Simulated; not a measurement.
# Molecular dynamics of graphene/graphane periodic stack (74 atoms)

How do the atoms of graphene/graphane periodic stack (74 atoms) move, and what local order do they keep?

Method: Kohn-Sham DFT, PBE+D4, PAW (set soft_2), plane waves.

**1. The structure**

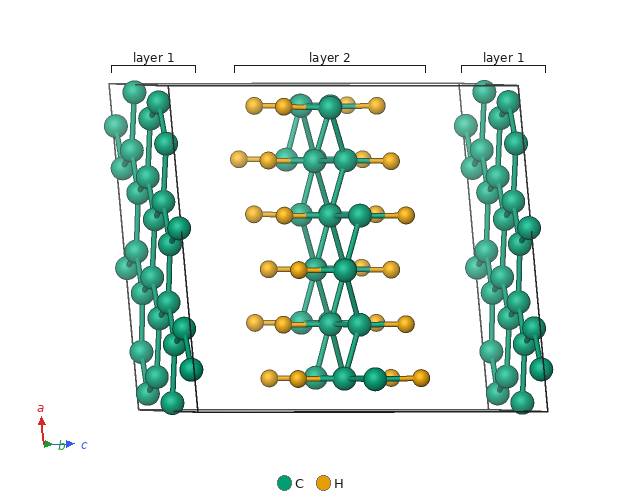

The cell as given, from the side, with the c axis across the page (carbon teal, hydrogen orange). Some periodic images of atoms are drawn too.

The cell holds 74 atoms: 50 C and 24 H. Its edges and angles: a = 8.834 Å, b = 8.834 Å, c = 8.340 Å, α = 90.0°, β = 90.0°, γ = 120.0°. It derives from C and CH. 13 cells of graphene (a = 2.46 Å, strained -0.40 %) and 12 cells of graphane (a = 2.54 Å, +0.40 %) on one hexagonal cell, twist 16.10 deg; facing planes 2.82, 2.84 Å apart; periodic along z; displaced by a Gaussian of 0.01 Å. Regions: layer 1, 26 atoms (26 C); layer 2, 48 atoms (24 C and 24 H).

**2. Dynamics started at 900 K**

A Langevin thermostat couples each atom to a heat bath, at the price of damped dynamics. The time step is 0.5 fs, short enough for the stretching of bonds to hydrogen.

Input file input.yaml:

```yaml
crystal:
  lattice:
    - [8.8342, 0.0, 0.0]
    - [-4.4171, 7.65064, 0.0]
    - [0.0, 0.0, 8.34]
  atoms:
    - { symbol: C, position: [0.25515, 0.89513, 0.99996] }
    - { symbol: C, position: [0.20566, 0.71752, 0.99917] }
    - { symbol: C, position: [0.3337, 0.66723, 0.00064] }
    - { symbol: C, position: [0.28386, 0.48637, 0.001] }
    [... 64 atom lines left out ...]
    - { symbol: H, position: [0.93384, 0.08521, 0.66009] }
    - { symbol: H, position: [0.93534, 0.92018, 0.33828] }
    - { symbol: C, position: [0.93393, 0.58817, 0.52751] }
    - { symbol: C, position: [0.93449, 0.42059, 0.47178] }
    - { symbol: H, position: [0.93558, 0.58758, 0.66032] }
    - { symbol: H, position: [0.93456, 0.42009, 0.33854] }
kpoints:
  mp_grid: { grid: [1, 1, 1] }
hamiltonian:
  xc: pbe
  dispersion: d4
scf:
  occupations: { method: gaussian, width: 0.05 }
output:
  forces: true
md:
  timestep: 0.5
  n_steps: 71
  ensemble: nvt_langevin
  temperature: 900
  initial_velocities: maxwell_boltzmann
  seed: 4050
```

The run is started by

```console
$ dft run input.yaml --threads 4 --pin off --max-ram 8192MiB --backend cpu --events-out ev --progress --plain --runs-dir out
```

Wall time 5.3 min (4 threads of Arm Neoverse V1, shared host); peak memory 0.65 GiB; 20 min of CPU time.

The program notes that it switched symmetry off.

Rows from the run:

```tsv
time (fs)	T (K)	potential (meV/atom)
0.0	888	0.0
2.5	666	25.1
4.5	426	56.1
7.0	274	81.3
9.5	297	79.7
12.0	478	54.8
14.0	571	46.7
16.5	553	53.6
19.0	477	64.5
21.5	449	73.5
23.5	473	69.2
26.0	575	58.4
28.5	584	60.9
31.0	596	61.5
33.0	553	67.4
35.5	606	69.4
```

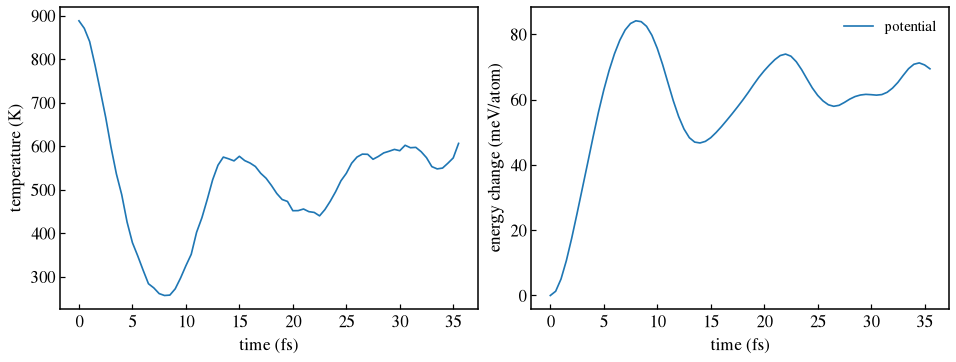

Temperature and energies against time.

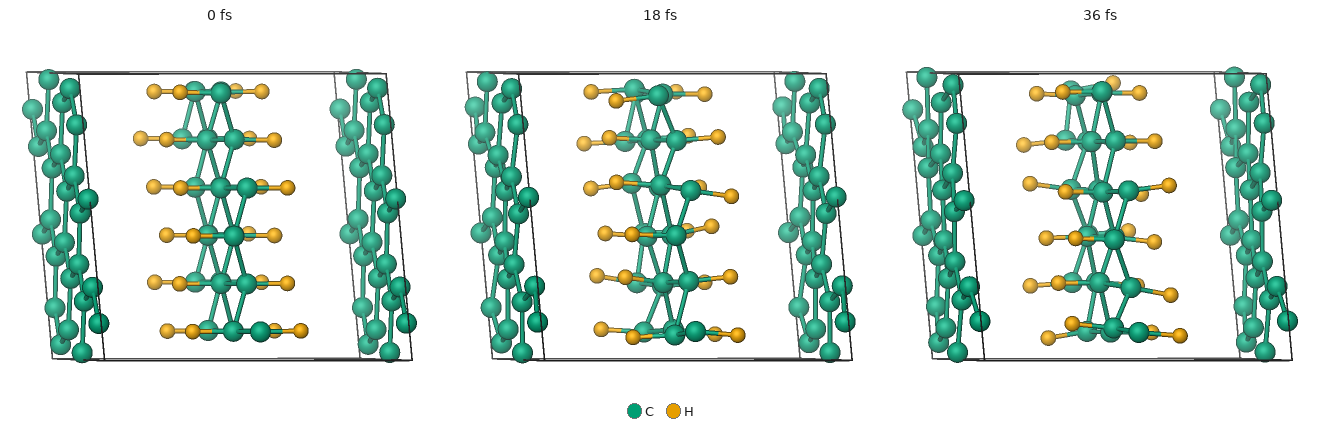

3 frames of the run.

Mean square displacement from the first frame to the last: C 0.0098 Å², H 0.030 Å².

The mean square displacement by time lag:

```tsv
time lag (fs)	C (Å²)	H (Å²)
0.50	2.8e-5	3.2e-4
2.50	6.7e-4	0.00734
4.00	0.00161	0.0171
6.00	0.00330	0.0327
8.50	0.00573	0.0517
9.50	0.00672	0.0587
12.00	0.00900	0.0744
14.00	0.0105	0.0845
15.50	0.0114	0.0894
18.00	0.0123	0.0899
```

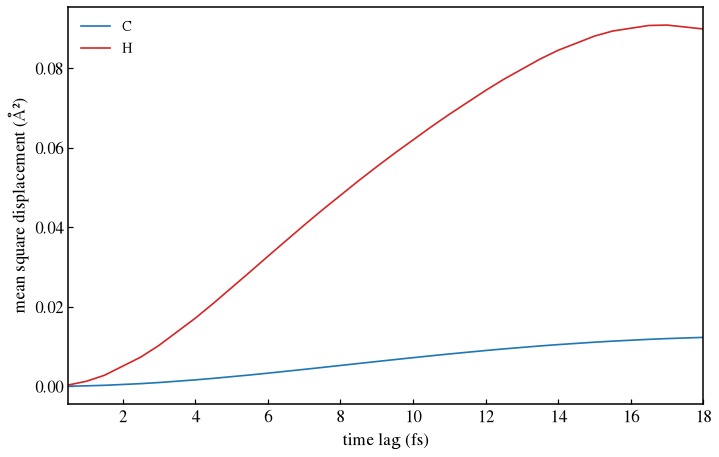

Mean square displacement, plotted against time lag.

The drift taken off is the plain mean over atoms, not the centre of mass, so with hydrogen in the cell the heavy atoms' values at short lags are too large.

Over the second half of 36 fs the temperature averages 535 K, rising from about 467 to 572 K (means over the first and last quarter of that half). From first frame to last H has the largest mean square displacement, 0.030 Å² at the end; the farthest move is 0.39 Å. The mean temperature of 535 K lies well off the 900 K of the input, so the thermostat hasn't yet brought the run to equilibrium. The run spans 0.04 ps, too short for its means to be equilibrium values.

**3. Local order late in the run**

The g(r) is a mean over the second half; what follows it is taken at the last frame.

Density 1.84 g/cm³, 7.617 Å³ an atom.

Mean of 13 frames. g(r), total and by pair (bins of 0.2 Å):

```tsv
r (Å)	total	C-C	C-H	H-H
1.00	0.54	0.00	1.24	0.00
1.20	1.03	0.00	2.37	0.00
1.40	1.83	4.02	0.00	0.00
1.60	1.00	2.18	0.00	0.00
1.80	0.01	0.01	0.00	0.00
2.00	0.38	0.00	0.85	0.10
2.20	0.92	0.00	1.88	0.94
2.40	1.51	2.42	0.24	2.92
2.60	1.63	1.90	0.99	3.18
2.80	1.54	0.90	2.23	1.43
3.00	1.08	0.68	1.24	2.13
3.20	0.61	0.03	1.11	1.03
3.40	0.54	0.00	1.24	0.00
3.60	0.42	0.18	0.75	0.07
3.80	0.85	1.21	0.57	0.49
4.00	0.88	0.85	0.91	0.90
4.20	1.27	1.22	1.39	1.01
4.40	1.35	1.40	1.25	1.54
4.60	1.10	0.91	1.15	1.76
4.80	0.92	1.18	0.54	1.41
5.00	1.16	1.64	0.69	1.02
5.20	1.21	1.49	1.00	0.83
5.40	0.96	1.03	1.06	0.27
5.60	0.95	0.94	1.13	0.19
5.80	0.84	0.84	0.81	1.00
6.00	0.90	0.85	0.93	1.00
6.20	0.88	1.00	0.84	0.52
6.40	1.07	1.35	0.83	0.91
```

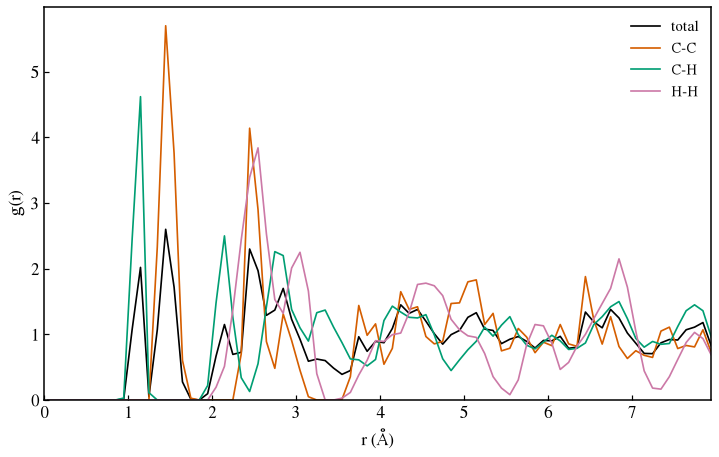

Pair distribution functions.

Bonds by pair of elements; cutoffs follow the first minimum of g(r), held within bounds set by covalent radii, and pairs that aren't listed don't count as bonded:

```tsv
pair A-B	cutoff (Å)	bonds	mean length (Å)	spread (Å)	shortest (Å)	B about A	A about B
C-C	1.98	75	1.48	0.075	1.33	3	3
C-H	1.39	24	1.10	0.036	1.03	0.48	1
```

How many atoms have how many bonded neighbours:

```tsv
element	mean	1	3	4
C	3.48	0	26	24
H	1	24	0	0
```

Bond angles, per cent of each kind in bins of 5°:

```tsv
angle (°)	C-C-C	C-C-H
95–100	0.0	11.1
100–105	1.3	23.6
105–110	12.0	37.5
110–115	29.3	20.8
115–120	31.3	4.2
120–125	25.3	2.8
125–130	0.7	0.0
```

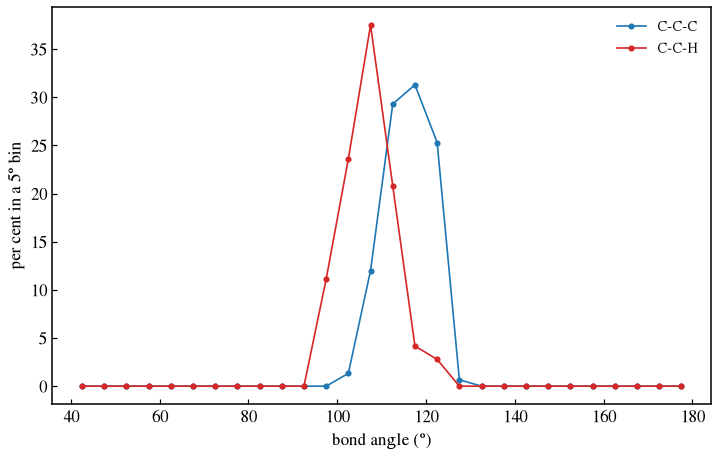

Distributions of the most common bond angles.

Bond angles (no mean is given where the spread exceeds 20°):

```tsv
angle	count	mean (°)	spread (°)
C-C-C	150	116	5.2
C-C-H	72	107	5.5
```

Bond length by coordination (bonds to H left out):

```tsv
element	coordination	atoms	mean bond length (Å)
C	3	26	1.42
C	4	24	1.54
```

Rings of the network by King's shortest-path rule, up to 12 atoms, one path for each pair of neighbours; H, halogens, alkali and alkaline-earth atoms are left out, and the last column divides by all other atoms, bonded or not:

```tsv
ring size (atoms)	rings	per network atom
6	25	0.5
```

By these cutoffs 52 % of C atoms have 3 and all H atoms have 1 bonded neighbour. The C-C-C angle averages 116° with a spread of 5°. All rings counted have 6 atoms.

**4. Single point at the last frame**

The last frame is solved again with fuller output, to read the electronic structure of a thermally displaced geometry.

Input file input.yaml:

```yaml
crystal:
  lattice:
    - [8.8342, 0.0, 0.0]
    - [-4.4171, 7.65064, 0.0]
    - [0.0, 0.0, 8.34]
  atoms:
    - { symbol: C, position: [0.25745, 0.90241, 0.98931] }
    - { symbol: C, position: [0.20973, 0.72387, 0.9908] }
    - { symbol: C, position: [0.34284, 0.66881, 0.98837] }
    - { symbol: C, position: [0.28367, 0.4903, 0.99257] }
    [... 64 atom lines left out ...]
    - { symbol: H, position: [0.96176, 0.09589, 0.65216] }
    - { symbol: H, position: [0.93648, 0.9113, 0.34852] }
    - { symbol: C, position: [0.93123, 0.57698, 0.53056] }
    - { symbol: C, position: [0.92053, 0.40527, 0.47346] }
    - { symbol: H, position: [0.93032, 0.57344, 0.65467] }
    - { symbol: H, position: [0.92691, 0.41543, 0.34705] }
kpoints:
  mp_grid: { grid: [2, 2, 2] }
hamiltonian:
  xc: pbe
  dispersion: d4
scf:
  occupations: { method: gaussian, width: 0.05 }
output:
  forces: true
  stress: true
  populations: true
  dos:
    method: { smearing: { sigma: 0.15 } }
    de: 0.1
    projected:
      site_lists:
        C: [C]
        H: [H]
        layer_1: [0, 1, 2, 3, 4, 5, 6, 7, 8, 9, 10, 11, 12, 13, 14, 15, 16, 17, 18, 19, 20, 21, 22, 23, 24, 25]
        layer_2: [26, 27, 28, 29, 30, 31, 32, 33, 34, 35, 36, 37, 38, 39, 40, 41, 42, 43, 44, 45, 46, 47, 48, 49, 50, 51, 52, 53, 54, 55, 56, 57, 58, 59, 60, 61, 62, 63, 64, 65, 66, 67, 68, 69, 70, 71, 72, 73]
  eigenvalues: true
  write_density: true
  write_potential: true
  volumetric_format: npy
  elf: true
```

It took 44 s on 4 threads; peak memory 2.5 GiB.

The run gave:

```yaml
free_energy: -12935.2623 eV
free_energy_per_atom: -174.8008 eV/atom
scf_cycles: 9
pressure: 1.16 GPa
r_m_s_force_component: 1.449 eV/Å
longest_force: 5.767 eV/Å
fermi_energy: 5.431 eV
spilling_of_the_projection: 0.00804
```

Neighbours are counted within 1.98 Å (C-C), 1.39 Å (C-H), the cutoffs taken from the dynamics.

Length of the force by element and coordination:

```tsv
element	coordination	atoms	mean length of the force (eV/Å)	spread	least	most
C	all	50	2.68	1.16	1.06	5.77
C	3	26	2.44	1.04	1.20	5.77
C	4	24	2.93	1.23	1.06	5.55
H	all	24	1.17	0.564	0.248	2.63
```

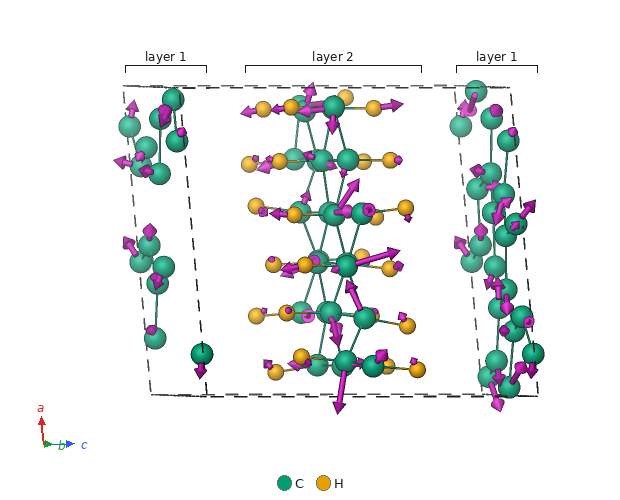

Forces as arrows; the longest in the cell is 5.77 eV/Å. Bonds to atoms that aren't drawn are left out. Some periodic images of atoms are drawn too.

Löwdin charges by element and coordination (they lack the spilled electrons, 0.024 e an atom on average):

```tsv
element	coordination	atoms	mean charge (e)	spread	least	most
C	all	50	-0.0318	0.0717	-0.134	0.0433
C	3	26	0.0365	0.0033	0.0289	0.0433
C	4	24	-0.106	0.0124	-0.134	-0.0857
H	all	24	0.141	0.0164	0.105	0.172
```

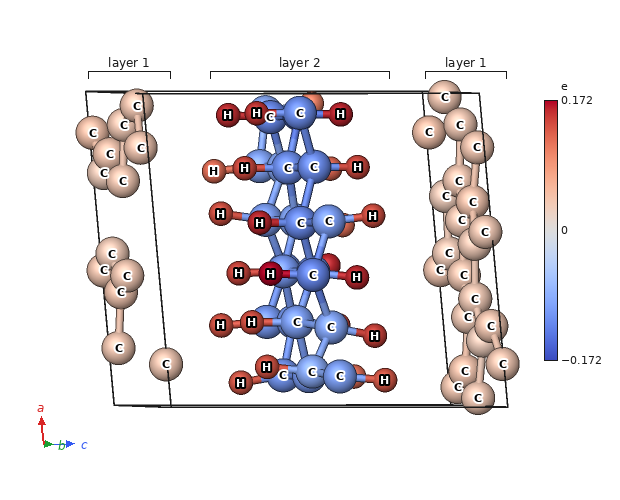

Atoms coloured by Löwdin charge. Bonds to atoms that aren't drawn are left out. Some periodic images of atoms are drawn too.

By region:

```tsv
region	atoms	mean length of the force (eV/Å)
layer 1	26	2.44
layer 2	48	2.05
```

Density of states as counts of states in windows of 1 eV (from the Fermi level), total and the larger projections:

```tsv
from (eV)	to (eV)	total	C p	layer 2	layer 1	H s	C s
-10	-9	15.8	8.5	13.1	2.5	2.9	4.2
-9	-8	10.7	9.3	1.4	9.2	0.2	1.1
-8	-7	16.3	14.2	6.8	9.4	1.1	0.8
-7	-6	22.6	20.1	11.5	10.9	1.6	0.7
-6	-5	16.7	14.9	8.9	7.7	0.8	0.9
-5	-4	24.8	21.5	15.6	9.1	2.9	0.3
-4	-3	19.1	14.3	14.8	4.2	4.5	0.3
-3	-2	14.6	11.9	9.4	5.1	2.3	0.3
-2	-1	5.1	5.0	3.0	2.1	0.1	0.1
-1	0	0.8	0.8	0.8	0.0	0.0	0.0
0	1	3.5	3.4	0.0	3.4	0.0	0.0
1	2	4.0	3.8	0.0	3.8	0.0	0.0
2	3	3.1	2.8	0.1	2.8	0.1	0.0
3	4	6.9	5.1	1.0	5.0	0.8	0.1
4	5	6.2	2.0	3.1	1.0	1.6	0.5
```

Between -21 and -10 eV lie 77 more states.

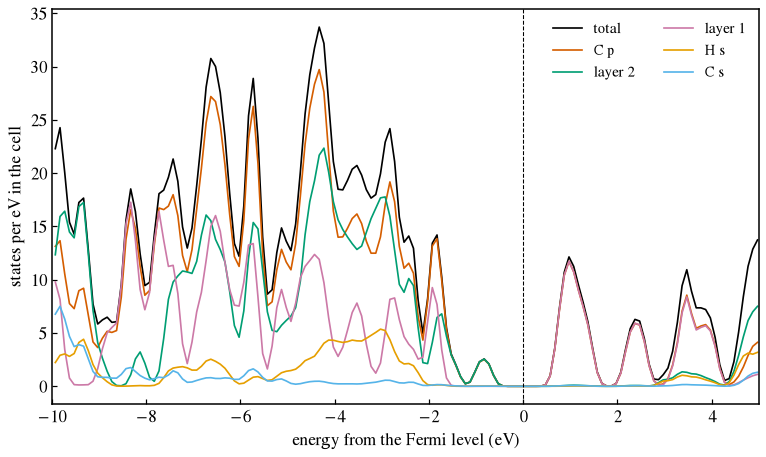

Total and projected density of states, with the broadening of the input.

The levels nearest the highest filled one (over half full), pooled over k-points and spins:

```tsv
level less the highest filled one (eV)	occupation
-0.714	2
-0.711	2
-0.184	2
-0.182	2
-2.0e-4	2
0	2
1.50	0
1.50	0
1.51	0
1.52	0
1.58	0
1.60	0
```

Planar average of the electrostatic potential energy along the normal, with the Fermi level as zero, after a running mean with a triangular window 4 Å wide at its base:

```tsv
height (Å)	potential energy (eV)
0.0	-9.61
0.3	-8.94
0.7	-6.59
1.0	-4.76
1.3	-2.94
1.7	-0.61
1.9	0.23
2.4	-0.26
2.6	-1.54
2.9	-3.12
3.3	-5.48
3.6	-6.93
3.9	-8.01
4.3	-8.28
4.6	-7.47
4.9	-6.14
5.3	-3.82
5.6	-2.24
5.8	-0.82
6.3	0.12
6.5	-0.43
7.0	-2.54
7.2	-4.31
7.5	-6.14
7.9	-8.62
8.2	-9.54
```

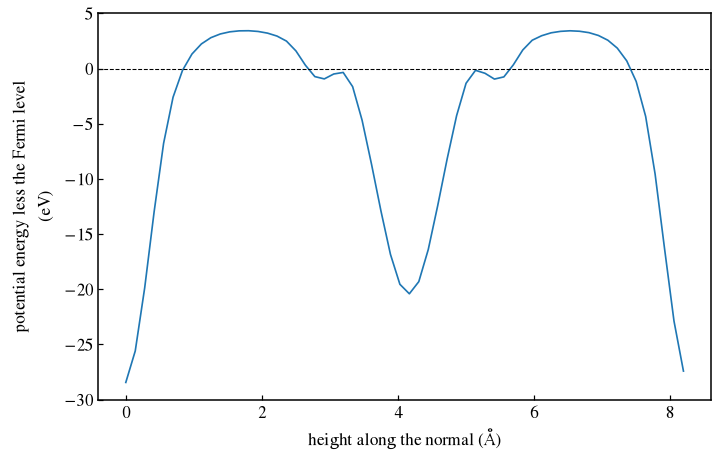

Planar average of the electrostatic potential energy; the dashed line is the Fermi level.

Mean Löwdin charges: C -0.03, H +0.14 e (they miss 0.80 % of the electrons, so they add up to more than the cell's charge). Charges this small depend on the projection, at times even in sign.

**5. Summary of results**

```yaml
mean_temperature_second_half: 535.3 K
temperature_swing_second_half: 55.59 K
free_energy_per_atom: -174.8008 eV/atom
density: 1.84 g/cm³
pressure: 1.16 GPa
r_m_s_force_component: 1.449 eV/Å
wall_time_of_the_3_dft_runs_those_left_out_included: 6.7 min
```

Over the second half of 36 fs the temperature averages 535 K, rising from about 467 to 572 K (means over the first and last quarter of that half). The mean temperature of 535 K lies well off the 900 K of the input, so the thermostat hasn't yet brought the run to equilibrium. The run spans 0.04 ps, too short for its means to be equilibrium values. With the cutoffs above, 52 % of C atoms have 3 and all H atoms have 1 bonded neighbour. No gap is quoted: the bands of a honeycomb sheet meet or nearly meet at one point of the zone, so the spacing of levels depends on whether the mesh holds it and on how the neighbours disturb the sheet.

Caveats: The dynamics ran on a 1×1×1 mesh and the single point on 2×2×2, so their forces and energies differ by that too. The pressure of a single frame lacks the kinetic term, about 0.97 GPa here.

[Logs are printed without paths, hosts, clocks, repeated set-up lines and the standing remarks that a program may print on its own settings, such as how far it seeks lower states.]

[Hosts, paths, dates, database ids (printed as entryN), source tags and the programs' standing remarks are cut or masked in the printed files.]
